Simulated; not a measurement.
# B₂O₃ glass: pair distribution functions

A B₂O₃ glass at 2.01 g/cm³. 100 atoms were held at 3000 K as a melt, then quenched to 300 K at 100 K/ps, with Guillot and Sator's pair potential (2007) with the boron terms of Wang and co-workers (2018). After that cell and atoms were relaxed with PBE, which took the density from 2.04 to 2.01 g/cm³. g(r) compares the number of pairs at each distance with that of a uniform spread of atoms; distances are smeared by 0.09 Å.

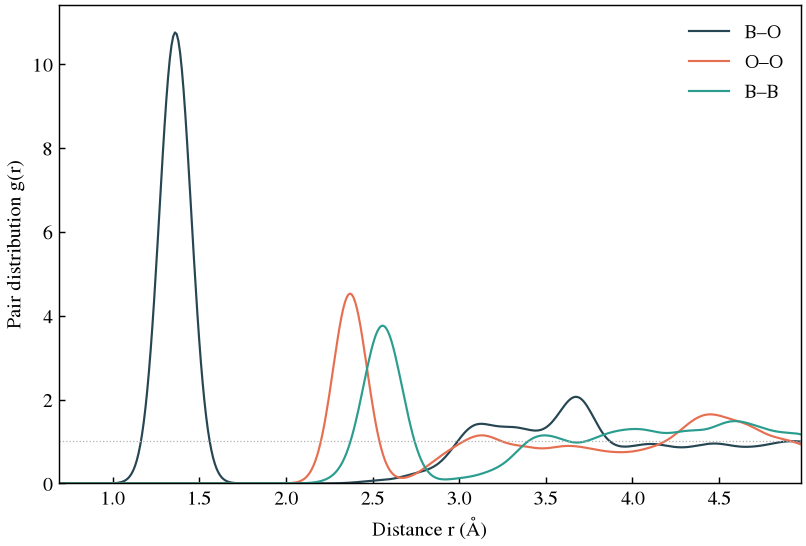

The B–O bonds average 1.37 Å, with a spread of 0.01 Å, and no B–O pair lies between 1.41 and 2.48 Å, so neighbours can be counted without a choice of cutoff: every B atom has three. Real B₂O₃ glass holds many flat rings of three boron atoms (boroxol rings); in this cell there are none. Beyond 5.0 Å, half the width of the box, the cell's own copies would show.

Values given without a source come from calculations.

The run (cell relaxation, PBE, B2O3, 100 atoms, k-mesh 1×1×1, cutoff 420 eV) took 7.6 min on 4 threads of Arm Neoverse V1, shared host.
